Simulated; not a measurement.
Geometry relaxation of GeH2Cl

GeH2Cl, multiplicity 2, computed with wB97X-V/def2-SVP, UKS.

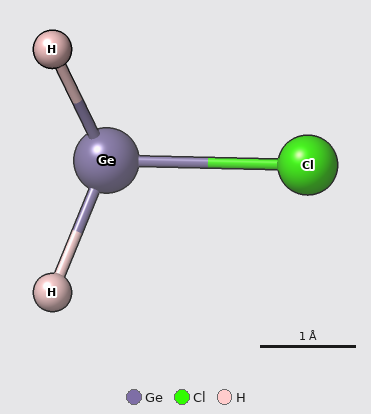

**Figure 1.** The structure as given in the input (ball-and-stick view, seen at a tilt). Sticks mark near contacts. Bond lengths as drawn: Cl–Ge 2.13 Å and Ge–H 1.53 Å.

## Input file
```yaml
basis:
  gaussian:
    orbitals: def2-SVP
crystal:
  periodic: [false, false, false]
  atoms:
    - symbol: Ge
      position_ang: [0.139900, -0.089200, -0.045500]
    - symbol: Cl
      position_ang: [-1.390300, 1.244900, -0.698900]
    - symbol: H
      position_ang: [0.067600, -1.375500, -0.867400]
    - symbol: H
      position_ang: [1.474700, 0.654200, -0.018300]
hamiltonian:
  xc: {name: wB97X-V}
relax: {}
magnetization:
  spin_polarized: true
  initial_magnetization: 1
```

Launch command:
```bash
dft run input.yaml --threads 1 --pin off --max-ram 3480MiB --events-out events.jsonl --progress --plain --runs-dir runs
```

## Output
```
The last accepted step is kept in runs//last_step.txt (removed where the run ends without a failure and the disk answers)
Functional definition: wB97X-V
  name "wB97X-V"
  parameter omega = 0.3/bohr
  parameter cx = 0.167
  parameter cx1 = 0.603
  parameter cx2 = 1.194
  parameter css0 = 0.556
  parameter css1 = -0.257
  parameter cos0 = 1.219
  parameter cos1 = -1.850
  parameter b = 6.0
  parameter c = 0.01
  exchange = spin_sum(e_x_unif_sr(omega)*poly(b97_u_x, 1 - cx, cx1, cx2)) + cx*exact_x_sr(omega) + exact_x_lr(omega)
  correlation = spin_sum(e_c_pw_same_spin*poly(b97_u_same, css0, css1))
      + integral(e_c_pw_opposite_spin*poly(b97_u_opposite, cos0, cos1)) + vv10(b, c)
622 factors; integrals over basis functions are off by at most 2.3e-4 eV
175 factors; integrals over basis functions are off by at most 9.0e-7 eV
mean field evaluation 1: about -69054.3948 eV, gradient 1.1e1 eV
mean field evaluation 2: about -69054.7195 eV, gradient 9.9e0 eV
mean field evaluation 4: about -69054.9937 eV, gradient 4.5e-1 eV
mean field evaluation 8: about -69055.0027 eV, gradient 1.9e-2 eV
mean field evaluation 16: about -69055.0027 eV, gradient 4.1e-5 eV
mean field -69055.00270119 eV, -2537.7245421068 hartree, gradient 4.1e-5 eV, S^2 0.751572; 0 other end points of the search recorded, 0 dependent functions left out
the calculation of the forces begins
reference -69055.00270051 eV, -2537.7245420816 hartree; 26, 25 occupied and 34, 35 virtual orbitals, 622 factors
relax step   1: F+E_penalty+E_count = -69055.00270119 eV  Δ(F+E_penalty+E_count) = +0.000e0 eV  max|allowed force component| = 7.611e-1 eV/Å  Δτ_max = 0.0000 Å  (28 SCF iters, accepted)
these checks for a lower state are left out or cut short: starts, cluster_reference, orbital_swaps, neighbouring_geometries, increment
622 factors; integrals over basis functions are off by at most 2.4e-4 eV
175 factors; integrals over basis functions are off by at most 8.6e-7 eV
mean field -69055.03927739 eV, -2537.7258862575 hartree, gradient 1.5e-5 eV, S^2 0.751900; 0 other end points of the search recorded, 0 dependent functions left out
the calculation of the forces begins
reference -69055.03927665 eV, -2537.7258862300 hartree; 26, 25 occupied and 34, 35 virtual orbitals, 622 factors
relax step   2: F+E_penalty+E_count = -69055.03927739 eV  Δ(F+E_penalty+E_count) = -3.658e-2 eV  max|allowed force component| = 1.703e-1 eV/Å  Δτ_max = 0.0987 Å  (33 SCF iters, accepted)
these checks for a lower state are left out or cut short: starts, cluster_reference, orbital_swaps, neighbouring_geometries, increment
622 factors; integrals over basis functions are off by at most 2.4e-4 eV
175 factors; integrals over basis functions are off by at most 8.8e-7 eV
mean field -69055.04332030 eV, -2537.7260348313 hartree, gradient 2.4e-5 eV, S^2 0.751810; 0 other end points of the search recorded, 0 dependent functions left out
the calculation of the forces begins
reference -69055.04331956 eV, -2537.7260348043 hartree; 26, 25 occupied and 34, 35 virtual orbitals, 622 factors
relax step   3: F+E_penalty+E_count = -69055.04332030 eV  Δ(F+E_penalty+E_count) = -4.043e-3 eV  max|allowed force component| = 3.254e-2 eV/Å  Δτ_max = 0.0272 Å  (31 SCF iters, accepted)
these checks for a lower state are left out or cut short: starts, cluster_reference, orbital_swaps, neighbouring_geometries, increment
622 factors; integrals over basis functions are off by at most 2.4e-4 eV
175 factors; integrals over basis functions are off by at most 8.7e-7 eV
mean field evaluation 32: about -69055.0435 eV, gradient 9.5e-5 eV
mean field -69055.04347836 eV, -2537.7260406401 hartree, gradient 9.6e-6 eV, S^2 0.751813; 0 other end points of the search recorded, 0 dependent functions left out
the calculation of the forces begins
reference -69055.04347762 eV, -2537.7260406131 hartree; 26, 25 occupied and 34, 35 virtual orbitals, 622 factors
relax step   4: F+E_penalty+E_count = -69055.04347836 eV  Δ(F+E_penalty+E_count) = -1.581e-4 eV  max|allowed force component| = 1.344e-3 eV/Å  Δτ_max = 0.0036 Å  (28 SCF iters, accepted)
```

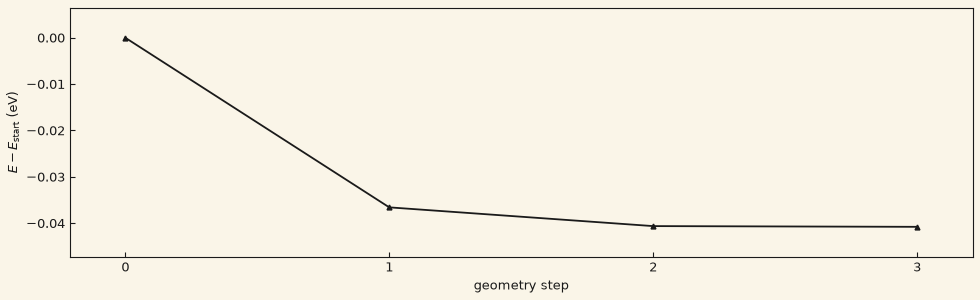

**Figure 2.** Progress of the relaxation, step by step (the first geometry is step 0 here and step 1 in the log).

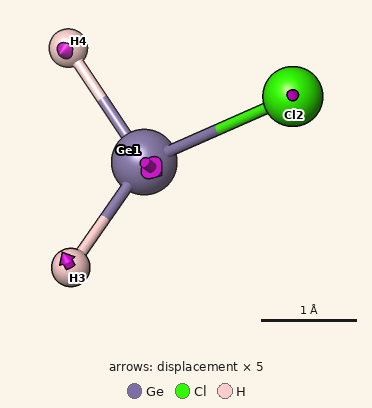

**Figure 3.** The starting structure with the displacements as pink arrows, magnified 5 times (ball-and-stick view, seen at a tilt). The two geometries are laid on each other by the best rigid fit. After 3 geometry steps the energy has fallen by 0.041 eV. Largest force component: 0.76 eV/Å at the start, 0.0013 eV/Å at the end. The atom that moves furthest after the best rigid fit is Ge1 (0.074 Å). Largest moves by element: Ge 0.074 Å, H 0.040 Å, Cl 0.019 Å. Distances before and after: Ge1–Cl2 2.133 → 2.163 Å, Ge1–H3 1.528 → 1.544 Å. Among the angles that change: H3–Ge1–H4 117.4° → 111.8°, Cl2–Ge1–H3 109.1° → 107.1°. (Atoms are counted from 1 in the order of the input.)

```
622 factors; integrals over basis functions are off by at most 2.4e-4 eV
175 factors; integrals over basis functions are off by at most 8.7e-7 eV
mean field -69055.04347836 eV, -2537.7260406401 hartree, gradient 9.6e-6 eV, S^2 0.751813; 1 other end points of the search recorded, 0 dependent functions left out
the calculation of the forces begins
reference -69055.04347762 eV, -2537.7260406131 hartree; 26, 25 occupied and 34, 35 virtual orbitals, 622 factors
Total energy: -69055.04347762 eV, -2537.7260406131 hartree
Atom 0 at     0.119046    -0.103969     0.024264 Å, force    -0.000643    -0.000121     0.001344 eV/Å
Atom 1 at    -1.393204     1.253643    -0.714960 Å, force    -0.000598     0.000554    -0.000333 eV/Å
Atom 2 at     0.093953    -1.351610    -0.885510 Å, force     0.000241    -0.000764    -0.000734 eV/Å
Atom 3 at     1.472105     0.636336    -0.053895 Å, force     0.001000     0.000330    -0.000277 eV/Å
Dipole moment:     0.274771    -0.243150     0.125891 e Å
```

## Trajectory as extended XYZ (Å, eV, eV/Å), 4 frames, from step=1 to step=4
```
4
Properties=species:S:1:pos:R:3:forces:R:3 step=1 energy=-69055.00270
Ge    0.1399   -0.0892   -0.0455   -0.0196  -0.3065   0.7611
Cl   -1.3903    1.2449   -0.6989   -0.2914   0.3081  -0.2534
H     0.0676   -1.3755   -0.8674    0.1118  -0.0633  -0.2798
H     1.4747    0.6542   -0.0183    0.1992   0.0617  -0.2279
4
Properties=species:S:1:pos:R:3:forces:R:3 step=2 energy=-69055.03928
Ge    0.1139   -0.1101    0.0474    0.0551   0.0328  -0.1703
Cl   -1.3821    1.2478   -0.7194   -0.0656   0.0322   0.0317
H     0.0974   -1.3364   -0.8910   -0.0228  -0.0729   0.0524
H     1.4627    0.6331   -0.0671    0.0333   0.0079   0.0862
4
Properties=species:S:1:pos:R:3:forces:R:3 step=3 energy=-69055.04332
Ge    0.1189   -0.1028    0.0217    0.0053  -0.0034  -0.0003
Cl   -1.3963    1.2556   -0.7145    0.0253  -0.0183   0.0018
H     0.0944   -1.3548   -0.8852   -0.0002   0.0325   0.0083
H     1.4749    0.6365   -0.0521   -0.0304  -0.0109  -0.0098
4
Properties=species:S:1:pos:R:3:forces:R:3 step=4 energy=-69055.04348
Ge    0.1190   -0.1040    0.0243   -0.0006  -0.0001   0.0013
Cl   -1.3932    1.2536   -0.7150   -0.0006   0.0006  -0.0003
H     0.0940   -1.3516   -0.8855    0.0002  -0.0008  -0.0007
H     1.4721    0.6363   -0.0539    0.0010   0.0003  -0.0003
```

## Summary

| quantity | value |
| --- | --- |
| outcome | converged |
| total energy | −2537.726041 hartree |
| basis functions | 60 |
| largest force | 0.001 eV/Å |
| ⟨S²⟩ | 0.752 |
| SCF solution under orbital rotations | stable |
| dipole moment | 1.86 D |
| hardware | 1 thread of Arm Neoverse V2, 24 GiB of memory available, shared host |
| wall time | 34 s |
| peak memory | 0.23 GiB |
